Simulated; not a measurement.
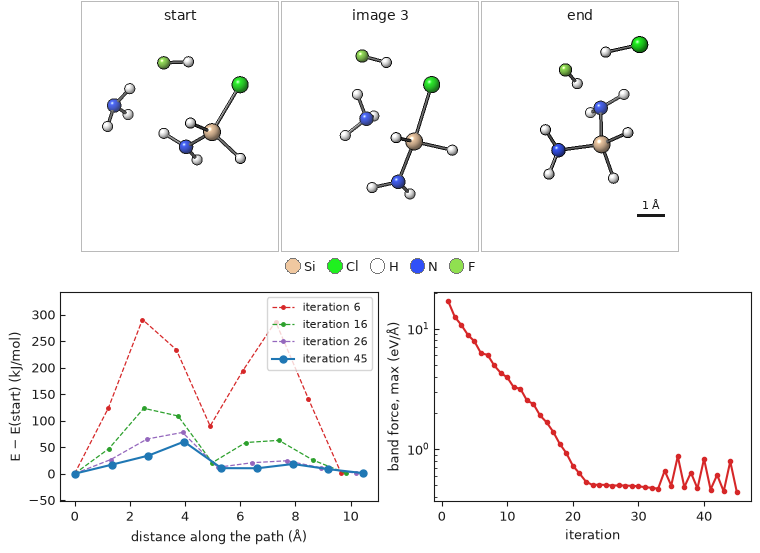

A search for the minimum-energy path of SiN2H8ClF by the nudged elastic band. Images are numbered from 0 (start) to 8 (end). The plot follows the band through its iterations. Style: ball-and-stick. Shown from a free direction.

The calculation used an electronic-structure code, RKS PBE0-D4/def2-SVP. Set-up: 7 movable images; climbing image; force threshold 0.05 eV/Å; iteration limit 45; optimiser L-BFGS; largest step 0.02 Å; starting path through a guess of the saddle point.

**How did the profile develop, and is the result final?**

The result isn't final. The band hadn't converged when the run stopped after 45 iterations. The largest component of the band force went from 17 to 0.44 eV/Å. The barrier read from it is provisional: over the last two iterations the highest image moved from 61.8 kJ/mol to 60.5 kJ/mol. The step length is far from the usual. The first iteration put the highest image at 712.6 kJ/mol. The energy climbs by 60.5 kJ/mol to image 3 and then falls by 59.4 kJ/mol, so the end point sits at +1.1 kJ/mol.

Run time: the PBE0-D4/def2-SVP path search behind this (13 atoms in its input) lasted 12 min of wall time on 2 threads of Intel Xeon Platinum 8488C (Sapphire Rapids), with a peak memory of 0.32 GiB. The host was shared with other jobs. The program was a development build.
